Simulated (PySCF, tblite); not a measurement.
# C₆H₁₅BN₂O: geometry, infrared bands and NMR shifts

Wanted: the infrared bands and NMR shifts of C₆H₁₅BN₂O (`CCCC(=O)N(C)BNC`), by calculation.

Programs: tblite 0.8.0 and PySCF 2.14.0, with density-fitted response routines of our own. Each step states its level of theory. These are calculated values for one molecule in the gas phase, unless marked as measured. Atoms are numbered from 0 throughout.

### Step 1. The molecule as given

25 atoms, charge 0, multiplicity 1; geometry from: force field or distance geometry start.

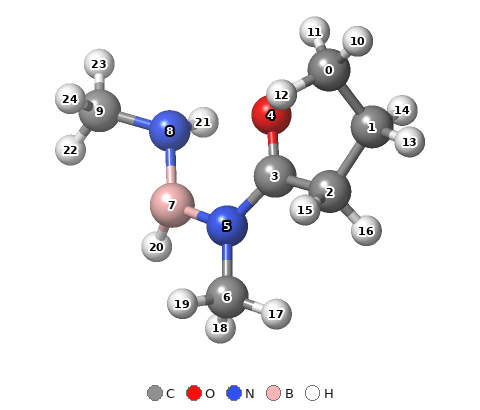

The starting geometry (carbon grey, oxygen red, nitrogen blue, boron pink, hydrogen white), atoms numbered.

### Step 2. Geometry optimisation with GFN2-xTB

The job: settings as JSON, then the geometry in Å.

```
{"job": {"kind": "relax", "xc": "GFN2-xTB", "basis": "xTB"}, "charge": 0, "multiplicity": 1}
C      2.859900     1.214800     0.738800
C      2.900900     0.004900    -0.162900
C      1.774100    -0.985800     0.147000
C      0.448400    -0.342000    -0.068600
O      0.459700     0.869100    -0.430200
N     -0.800700    -1.010300     0.134100
C     -0.905300    -2.388800     0.560100
B     -2.110900    -0.258800    -0.097700
N     -2.065000     1.202100    -0.554900
C     -3.218100     1.939200    -0.055400
H      3.879100     1.544100     1.016000
H      2.382300     2.080300     0.217000
H      2.262000     0.924200     1.651200
H      3.864000    -0.536900     0.097600
H      2.941300     0.262700    -1.233600
H      1.852500    -1.317700     1.230600
H      1.962700    -1.861800    -0.470300
H      0.001400    -2.981700     0.373200
H     -1.695500    -2.846800    -0.089800
H     -1.231300    -2.374800     1.630500
H     -3.034100    -0.880700    -0.566200
H     -1.959600     1.289100    -1.582400
H     -4.159500     1.389100    -0.118200
H     -3.346300     2.882100    -0.603500
H     -3.073000     2.208300     1.025500
```

Command:

```sh
$ OMP_NUM_THREADS=1 python probes_run.py task.json out
```

This one command runs all jobs of the session in turn.

Standard output:

```text
step      E/eV     max force
  0    -860.66046    3.795
  1    -861.11477    3.717
  2    -861.37699    1.325
  3    -861.53129    0.892
  4    -861.64822    0.735
  5    -861.70368    0.790
  6    -861.81263    0.886
  7    -861.92226    1.112
  8    -862.04274    1.229
  9    -862.17770    1.105
 10    -862.32372    1.091
 11    -862.44266    1.017
 12    -862.53677    0.613
 13    -862.56969    1.967
 14    -862.63472    0.888
 15    -862.67173    0.482
 16    -862.70493    0.394
 17    -862.72698    0.346
 18    -862.74515    0.300
 19    -862.76400    0.376
 20    -862.78369    0.429
 21    -862.80306    0.419
 22    -862.82061    0.331
 23    -862.83803    0.268
 24    -862.85688    0.250
 25    -862.87583    0.389
 26    -862.89235    0.299
 27    -862.90611    0.265
 28    -862.91852    0.243
 29    -862.93142    0.222
 30    -862.94261    0.265
 31    -862.95035    0.187
 32    -862.95589    0.205
 33    -862.96081    0.154
 34    -862.96509    0.179
 35    -862.96869    0.151
 36    -862.97174    0.150
 37    -862.97505    0.163
 38    -862.97878    0.164
 39    -862.98288    0.161
 40    -862.98726    0.155
 41    -862.99209    0.136
 42    -862.99706    0.174
 43    -863.00168    0.164
 44    -863.00531    0.157
 45    -863.00858    0.171
 46    -863.01253    0.155
 47    -863.01776    0.186
 48    -863.02299    0.177
 49    -863.02732    0.163
 50    -863.03042    0.132
 51    -863.03357    0.126
 52    -863.03694    0.150
 53    -863.04065    0.150
 54    -863.04330    0.125
 55    -863.04510    0.086
 56    -863.04640    0.082
 57    -863.04763    0.099
 58    -863.04896    0.100
 59    -863.05055    0.077
 60    -863.05211    0.093
 61    -863.05393    0.120
 62    -863.05592    0.108
 63    -863.05855    0.119
 64    -863.06143    0.138
 65    -863.06498    0.153
 66    -863.06783    0.151
 67    -863.07065    0.122
 68    -863.07287    0.107
 69    -863.07558    0.098
 70    -863.07782    0.099
 71    -863.08000    0.107
 72    -863.08152    0.084
 73    -863.08284    0.098
 74    -863.08382    0.075
 75    -863.08480    0.071
 76    -863.08559    0.067
 77    -863.08657    0.064
 78    -863.08755    0.067
 79    -863.08854    0.068
 80    -863.08946    0.060
 81    -863.09039    0.065
 82    -863.09136    0.076
 83    -863.09239    0.066
 84    -863.09350    0.065
 85    -863.09469    0.080
 86    -863.09600    0.082
 87    -863.09737    0.091
 88    -863.09879    0.074
 89    -863.10007    0.073
 90    -863.10110    0.062
 91    -863.10165    0.038
 92    -863.10204    0.035
 93    -863.10237    0.035
 94    -863.10271    0.035
 95    -863.10301    0.045
 96    -863.10325    0.025
 97    -863.10346    0.033
 98    -863.10368    0.036
 99    -863.10396    0.030
100    -863.10430    0.043
101    -863.10466    0.053
102    -863.10502    0.055
103    -863.10547    0.061
104    -863.10604    0.061
105    -863.10674    0.058
106    -863.10736    0.062
107    -863.10789    0.047
108    -863.10832    0.040
109    -863.10875    0.041
110    -863.10908    0.047
111    -863.10934    0.037
112    -863.10956    0.043
113    -863.10980    0.039
114    -863.11004    0.040
115    -863.11028    0.042
116    -863.11054    0.041
117    -863.11084    0.044
118    -863.11116    0.044
119    -863.11146    0.039
120    -863.11173    0.030
121    -863.11198    0.032
122    -863.11218    0.025
123    -863.11232    0.023
124    -863.11242    0.025
125    -863.11252    0.022
126    -863.11262    0.020
127    -863.11273    0.021
128    -863.11283    0.018
129    -863.11294    0.019
130    -863.11304    0.020
131    -863.11313    0.022
132    -863.11321    0.022
133    -863.11330    0.026
134    -863.11339    0.026
135    -863.11351    0.024
136    -863.11364    0.024
137    -863.11380    0.023
138    -863.11394    0.024
139    -863.11407    0.028
140    -863.11420    0.031
141    -863.11435    0.029
142    -863.11453    0.026
143    -863.11469    0.021
144    -863.11481    0.019
145    -863.11490    0.019
146    -863.11497    0.015
147    -863.11503    0.014
148    -863.11507    0.012
149    -863.11511    0.011
150    -863.11513    0.010
151    -863.11516    0.010
```

Relaxation path: (not every step is listed)

| step | energy from step 0 (eV) | largest force (eV/Å) |
| --- | --- | --- |
| 0 | 0.0000 | 3.7955 |
| 1 | -0.4543 | 3.7174 |
| 2 | -0.7165 | 1.3247 |
| 3 | -0.8708 | 0.8919 |
| 4 | -0.9878 | 0.7355 |
| 5 | -1.0432 | 0.7903 |
| 6 | -1.1522 | 0.8864 |
| 7 | -1.2618 | 1.1116 |
| 8 | -1.3823 | 1.2290 |
| 21 | -2.1426 | 0.4185 |
| 34 | -2.3046 | 0.1792 |
| 47 | -2.3573 | 0.1863 |
| 60 | -2.3917 | 0.0928 |
| 73 | -2.4224 | 0.0976 |
| 86 | -2.4355 | 0.0825 |
| 99 | -2.4435 | 0.0297 |
| 112 | -2.4491 | 0.0430 |
| 125 | -2.4521 | 0.0220 |
| 138 | -2.4535 | 0.0236 |
| 146 | -2.4545 | 0.0154 |
| 147 | -2.4546 | 0.0142 |
| 148 | -2.4546 | 0.0121 |
| 149 | -2.4547 | 0.0112 |
| 150 | -2.4547 | 0.0100 |
| 151 | -2.4547 | 0.0097 |

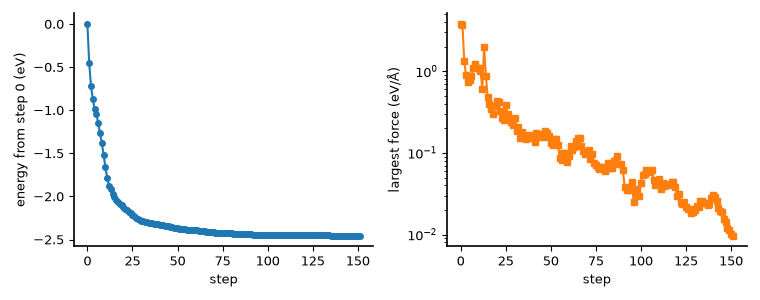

Energy and force, step by step.

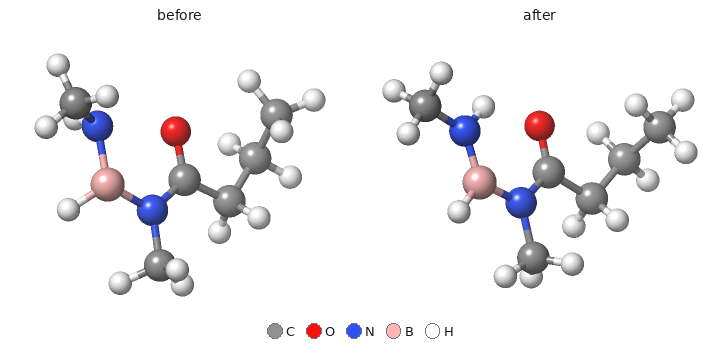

The geometry before (left) and after (right).

Close pairs (by a distance rule), those that changed most:

| bond | before (Å) | after (Å) | change (Å) |
| --- | --- | --- | --- |
| B7–N8 | 1.531 | 1.375 | -0.156 |
| C3–N5 | 1.431 | 1.365 | -0.066 |
| N5–B7 | 1.528 | 1.465 | -0.063 |
| C2–H15 | 1.136 | 1.092 | -0.044 |
| C3–O4 | 1.264 | 1.220 | -0.044 |
| C1–H13 | 1.135 | 1.093 | -0.043 |
| C0–H12 | 1.129 | 1.089 | -0.040 |
| B7–H20 | 1.208 | 1.173 | -0.035 |

The next job starts from the end point, and lists it.

### Step 3. Infrared spectrum with GFN2-xTB

The job: settings as JSON, then the geometry in Å.

```
{"job": {"kind": "ir", "xc": "GFN2-xTB", "basis": "xTB"}, "charge": 0, "multiplicity": 1}
C      3.067692     0.909093     1.039335
C      2.889504    -0.019990    -0.154646
C      1.664519    -0.919633     0.005783
C      0.361984    -0.148748    -0.168161
O      0.372334     1.011508    -0.546563
N     -0.795416    -0.819916     0.101259
C     -0.726847    -2.210590     0.508808
B     -2.117319    -0.194949     0.015492
N     -2.283322     1.113914    -0.372751
C     -3.514598     1.851321    -0.498608
H      3.953067     1.527305     0.912392
H      2.203591     1.561218     1.131456
H      3.175833     0.336902     1.959563
H      3.776927    -0.647236    -0.268354
H      2.772511     0.577471    -1.059602
H      1.685344    -1.390399     0.990806
H      1.691438    -1.712577    -0.747088
H     -0.182993    -2.813136    -0.221839
H     -1.737246    -2.601670     0.588567
H     -0.241418    -2.320919     1.482379
H     -3.047932    -0.851209     0.296361
H     -1.455831     1.648547    -0.611749
H     -4.349976     1.230028    -0.179601
H     -3.682062     2.155386    -1.536317
H     -3.490720     2.752425     0.120907
```

Standard output:

```text
mode    cm-1     km/mol
  1      40.4      2.70
  2      56.4      0.23
  3     111.8      6.29
  4     116.6      1.16
  5     140.0      1.51
  6     160.2      0.39
  7     171.2      0.06
  8     203.8      0.67
  9     210.3      3.49
 10     265.1      0.51
 11     306.8      2.41
 12     316.7      0.31
 13     338.4      9.41
 14     390.7      5.92
 15     417.8      1.00
 16     550.6      3.60
 17     553.8      2.40
 18     604.3      7.27
 19     707.8    198.83
 20     765.2     13.72
 21     815.0      0.01
 22     847.0      7.97
 23     896.6     19.21
 24     940.7      0.32
 25     975.8     11.70
 26    1019.3      6.20
 27    1066.3     37.01
 28    1073.1      3.81
 29    1086.5     14.35
 30    1100.6      1.01
 31    1104.1     29.17
 32    1111.7      1.64
 33    1137.1      3.48
 34    1142.6    108.99
 35    1213.6      6.26
 36    1236.1     44.11
 37    1248.1     59.72
 38    1257.3      0.55
 39    1299.8    126.44
 40    1346.0     20.14
 41    1351.0    280.79
 42    1411.9     23.72
 43    1412.8     11.78
 44    1420.5      2.25
 45    1441.6     13.02
 46    1476.6      3.01
 47    1481.7     23.87
 48    1482.9     63.83
 49    1487.8     15.86
 50    1491.0      7.78
 51    1501.6      1.35
 52    1506.7      3.04
 53    1520.3    271.10
 54    1696.4    403.49
 55    2603.0    176.76
 56    2935.6     44.15
 57    2946.1     57.62
 58    2947.7      5.98
 59    2959.7     70.25
 60    2965.9     44.99
 61    2969.5      6.51
 62    2976.0     65.38
 63    3000.9      9.16
 64    3019.1     69.89
 65    3021.6     35.94
 66    3039.1     49.39
 67    3049.5     17.99
 68    3055.2     19.91
 69    3374.0     39.48
```

The strongest bands and the atoms that carry them (share of the mass-weighted mode):

| cm⁻¹ | km/mol | atoms |
| --- | --- | --- |
| 708 | 198.8 | H21 43 %, B7 23 %, H20 17 %, N8 12 % |
| 1143 | 109.0 | H20 26 %, H22 11 % |
| 1300 | 126.4 | N5 20 %, H15 17 %, C2 13 %, H13 11 % |
| 1351 | 280.8 | C3 22 %, N5 20 %, C2 15 %, H15 15 % |
| 1520 | 271.1 | N8 36 %, B7 25 %, H24 14 %, H23 14 % |
| 1696 | 403.5 | C3 63 %, O4 33 % |
| 2603 | 176.8 | H20 92 % |
| 2960 | 70.2 | H24 60 %, H23 35 % |

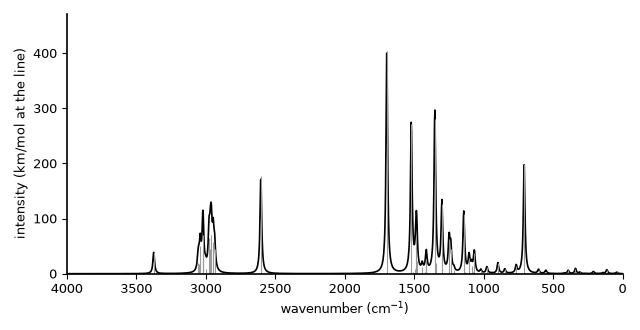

The infrared spectrum from these modes, unscaled. Lines are broadened to a width of 14 cm⁻¹ (Lorentzian).

### Step 4. NMR shieldings: PBE0/pcSseg-1

Settings changed since step 3:

```diff
@@ -1,2 +1,2 @@
-{"job": {"kind": "ir", "xc": "GFN2-xTB", "basis": "xTB"}, "charge": 0, "multiplicity": 1}
+{"job": {"kind": "nmr", "xc": "PBE0", "basis": "pcSseg-1"}, "charge": 0, "multiplicity": 1}
 C      3.067692     0.909093     1.039335
```

With the program's defaults for keys left out, this is: GIAO PBE0/pcSseg-1 NMR shielding, non-relativistic, gas phase.

Standard output:

```text
coarse grid: 20112 points
cycle   1  E = -446.5324418129  dE =  1.266e+00  |g| = 8.784e-01  |ddm| = 4.240e+00
cycle   2  E = -446.1103185423  dE =  4.221e-01  |g| = 1.714e+00  |ddm| = 2.278e+00
cycle   3  E = -446.6790960537  dE = -5.688e-01  |g| = 2.464e-01  |ddm| = 1.798e+00
cycle   4  E = -446.6920406733  dE = -1.294e-02  |g| = 7.549e-02  |ddm| = 2.497e-01
cycle   5  E = -446.6931150430  dE = -1.074e-03  |g| = 2.336e-02  |ddm| = 5.639e-02
cycle   6  E = -446.6932270507  dE = -1.120e-04  |g| = 5.656e-03  |ddm| = 1.841e-02
cycle   7  E = -446.6932335398  dE = -6.489e-06  |g| = 1.342e-03  |ddm| = 5.055e-03
final grid: 192232 points
cycle   8  E = -446.7586358994  dE = -5.808e-05  |g| = 1.458e-02  |ddm| = 4.257e-02
cycle   9  E = -446.7585567236  dE =  7.918e-05  |g| = 2.508e-02  |ddm| = 2.948e-02
cycle  10  E = -446.7586791489  dE = -1.224e-04  |g| = 3.780e-03  |ddm| = 2.018e-02
cycle  11  E = -446.7586820832  dE = -2.934e-06  |g| = 3.896e-04  |ddm| = 3.005e-03
cycle  12  E = -446.7586821071  dE = -2.395e-08  |g| = 2.257e-04  |ddm| = 4.343e-04
cycle  13  E = -446.7586821177  dE = -1.062e-08  |g| = 5.469e-05  |ddm| = 1.809e-04
cycle  14  E = -446.7586821184  dE = -6.414e-10  |g| = 1.079e-05  |ddm| = 4.783e-05
converged SCF energy = -446.7586821184

GIAO shielding tensors (ppm)
atom      isotropic    diamagn.    paramagn.     s11        s22        s33       span
  0 C      170.706     247.549     -76.843    154.649    169.736    187.733     33.084
  1 C      166.027     245.742     -79.716    159.256    166.317    172.508     13.252
  2 C      146.736     256.190    -109.454    135.321    139.086    165.801     30.480
  3 C        2.995     252.818    -249.823    -78.926      3.907     84.004    162.930
  4 O      -99.513     407.017    -506.529   -417.207   -216.740    335.409    752.615
  5 N      114.691     335.341    -220.650    -43.441    192.103    195.411    238.852
  6 C      147.193     245.677     -98.484    126.405    136.584    178.589     52.183
  7 B       73.226     200.860    -127.634     41.175     86.956     91.547     50.372
  8 N      153.349     329.621    -176.272     45.859    193.130    221.057    175.198
  9 C      151.414     238.420     -87.006    131.400    136.976    185.865     54.465
 10 H       30.625      27.478       3.147     26.151     27.409     38.316     12.164
 11 H       30.132      31.943      -1.810     24.754     31.090     34.553      9.799
 12 H       31.270      29.857       1.413     27.186     29.300     37.323     10.137
 13 H       30.360      28.857       1.503     24.857     28.956     37.266     12.409
 14 H       29.516      31.541      -2.026     25.970     27.860     34.718      8.748
 15 H       29.779      34.884      -5.105     24.888     30.978     33.471      8.583
 16 H       29.300      33.468      -4.168     23.981     29.824     34.094     10.113
 17 H       28.757      30.829      -2.073     24.751     27.691     33.828      9.076
 18 H       28.589      30.546      -1.957     24.094     28.249     33.423      9.329
 19 H       28.622      31.136      -2.514     24.647     27.279     33.939      9.292
 20 H       27.517      34.549      -7.032     24.609     27.668     30.273      5.664
 21 H       24.208      38.868     -14.660     12.334     26.656     33.634     21.300
 22 H       28.848      26.525       2.323     25.296     27.703     33.546      8.250
 23 H       28.608      25.950       2.657     23.689     26.737     35.397     11.708
 24 H       28.651      26.443       2.208     23.740     26.906     35.306     11.566
```

Run time: 2.2 min. Hardware: 1 thread of Arm Neoverse N1, shared host; peak memory 1.1 GiB.

Shifts follow as δ = σ(reference) − σ, with reference shieldings (ppm) from runs at the same level and on the same kind of geometry: ¹H TMS 31.72, ¹³C TMS 186.9, ¹⁵N NH3 267.7, ¹⁷O H2O 336.1, ¹¹B BF3·OEt2 100.1. The references are single molecules in the gas phase, so shifts against H2O, NH3, PH3, H3PO4 or CFCl3 are not on the usual liquid scales and can be off by tens of ppm. Atoms listed in one row are averaged.

| atoms | environment | σ (ppm) | δ (ppm) | δ scaled to CDCl3 |
| --- | --- | --- | --- | --- |
| C3 | amide carbonyl carbon | 3.0 | 183.9 | 177.6 |
| C2 | sp3 CH2 α to a carbonyl | 146.7 | 40.2 | 37.3 |
| C6 | methyl carbon bonded to N | 147.2 | 39.7 | 36.9 |
| C9 | methyl carbon bonded to N | 151.4 | 35.5 | 32.7 |
| C1 | sp3 CH2 | 166.0 | 20.9 | 18.5 |
| C0 | methyl carbon | 170.7 | 16.2 | 13.9 |
| H21 | hydrogen on a nitrogen bonded to C, B | 24.21 | 7.51 | – |
| H20 | hydrogen on a boron bonded to 2 N | 27.52 | 4.20 | – |
| H17, H18, H19 | hydrogen on a methyl carbon bonded to N | 28.66 | 3.06 | 2.99 |
| H22, H23, H24 | hydrogen on a methyl carbon bonded to N | 28.70 | 3.01 | 2.95 |
| H15, H16 | hydrogen on an sp3 CH2 α to a carbonyl | 29.54 | 2.18 | 2.16 |
| H13, H14 | hydrogen on an sp3 CH2 | 29.94 | 1.78 | 1.78 |
| H10, H11, H12 | hydrogen on a methyl carbon | 30.68 | 1.04 | 1.09 |
| O4 | amide-type carbonyl oxygen | -99.5 | 435.6 | – |
| N5 | amide-type nitrogen | 114.7 | 153.0 | – |
| N8 | nitrogen bonded to C, B, H | 153.3 | 114.4 | – |
| B7 | boron bonded to 2 N, H | 73.2 | 26.8 | – |

The scaled column applies a straight-line fit of computed shieldings to shifts measured in CDCl3 (root-mean-square error 0.16 ppm for H, 1.9 ppm for C).

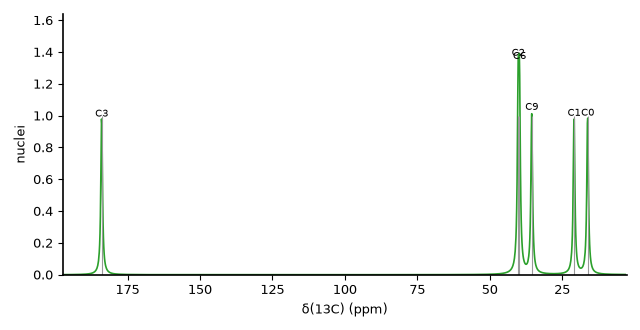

¹³C lines at the computed shifts, without couplings. Lines are broadened to a width of 0.67 ppm (Lorentzian).

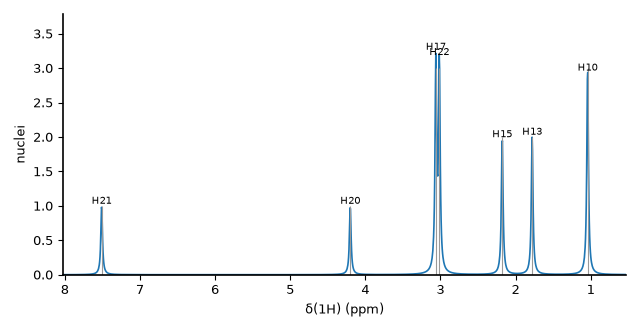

¹H lines at the computed shifts, without couplings. Lines are broadened to a width of 0.03 ppm (Lorentzian).

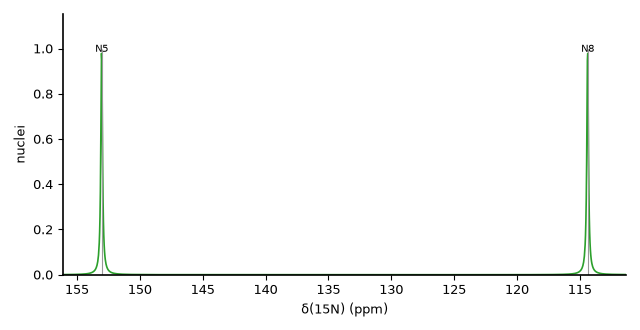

¹⁵N lines at the computed shifts, without couplings. Lines are broadened to a width of 0.15 ppm (Lorentzian).

Charges from the same density, by scheme (e):

| atoms | Mulliken | IAO | Hirshfeld | ESP fit |
| --- | --- | --- | --- | --- |
| C0 | -0.28 | -0.42 | -0.12 | -0.30 |
| C1 | -0.21 | -0.24 | -0.07 | 0.16 |
| C2 | -0.35 | -0.31 | -0.07 | -0.32 |
| C3 | 0.51 | 0.43 | 0.19 | 0.52 |
| O4 | -0.47 | -0.50 | -0.23 | -0.53 |
| N5 | -0.68 | -0.25 | -0.10 | -0.08 |
| C6 | -0.06 | -0.30 | -0.06 | -0.34 |
| B7 | 0.37 | 0.13 | 0.13 | 0.06 |
| N8 | -0.52 | -0.38 | -0.18 | -0.33 |
| C9 | -0.08 | -0.29 | -0.06 | -0.17 |

Mulliken charges:

C0 -0.28; C1 -0.21; C2 -0.35; C3 0.51; O4 -0.47; N5 -0.68; C6 -0.06; B7 0.37; N8 -0.52; C9 -0.08; H10 0.11; H11 0.13; H12 0.10; H13 0.11; H14 0.13; H15 0.14; H16 0.15; H17 0.12; H18 0.14; H19 0.12; H20 -0.04; H21 0.22; H22 0.11; H23 0.11; H24 0.11

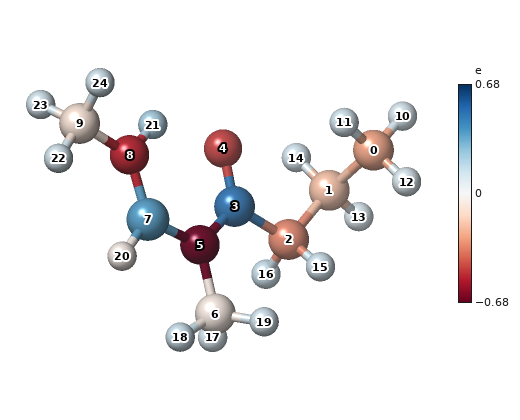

Mulliken charges, as colours on the atoms.

Mayer bond orders: C0–C1 1.05, C1–C2 1.06, C2–C3 0.98, C3–O4 1.82, C3–N5 1.11, N5–C6 0.96, N5–B7 0.96, B7–N8 1.38, N8–C9 0.98.

Orbitals, density, ELF and potential are computed afterwards from the orbital file.

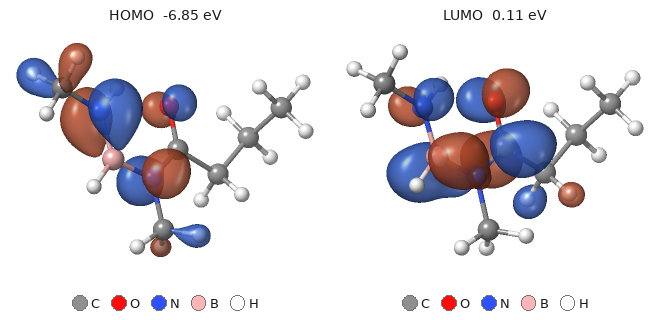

Frontier orbitals at PBE0/pcSseg-1; each surface holds 70 % of the orbital's density, blue and red mark the sign.

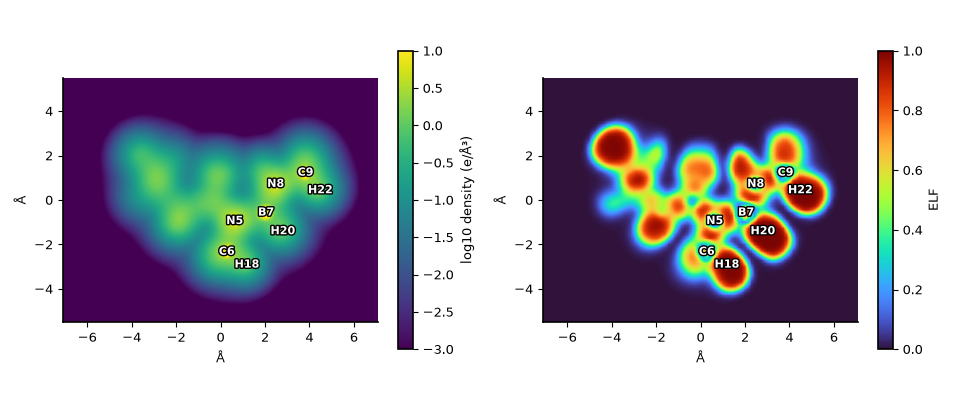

Density (left) and ELF (right) in a plane through or near 8 of the atoms.

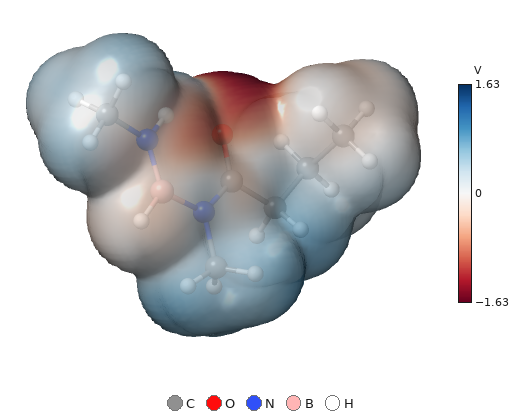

The potential that a unit positive charge feels on the 0.002 e/bohr³ surface, from -1.63 V near O4 to 0.92 V near H17.

### Step 5. Results

| quantity | value |
| --- | --- |
| strongest single infrared mode (GFN2-xTB) | 1696 cm⁻¹, 403 km/mol |
| zero-point energy (GFN2-xTB) | 134.2 kcal/mol |
| ¹³C shifts against TMS (PBE0/pcSseg-1) | 183.9, 40.2, 39.7, 35.5, 20.9, 16.2 ppm |
| ¹H shifts against TMS (PBE0/pcSseg-1, means over atoms taken as alike) | 7.51, 4.20, 3.06, 3.01, 2.18, 1.78, 1.04 ppm |
| ¹⁷O shifts against H2O (PBE0/pcSseg-1) | 435.6 ppm |
| ¹⁵N shifts against NH3 (PBE0/pcSseg-1) | 153.0, 114.4 ppm |
| ¹¹B shifts against BF3·OEt2 (PBE0/pcSseg-1) | 26.8 ppm |
| surface potential, least and greatest | -1.63 V and 0.92 V |

Over 151 steps the energy fell by 2.455 eV; of the close pairs, B7–N8 changed most, 1.531 to 1.375 Å. All 69 modes are real, so the xTB geometry is a minimum. The strongest single mode, at 1696 cm⁻¹, moves mainly C3 and O4. Unscaled tight-binding wavenumbers are off by several per cent, some by more. Its intensities can rank the bands wrongly. C3 (amide carbonyl carbon) lies farthest downfield among carbon, at 183.9 ppm; it is a carbonyl in resonance with an O or N lone pair, the region of acids, esters and amides. At PBE0/pcSseg-1: Shielding is most anisotropic at O4 (span 753 ppm, paramagnetic term -507 ppm).
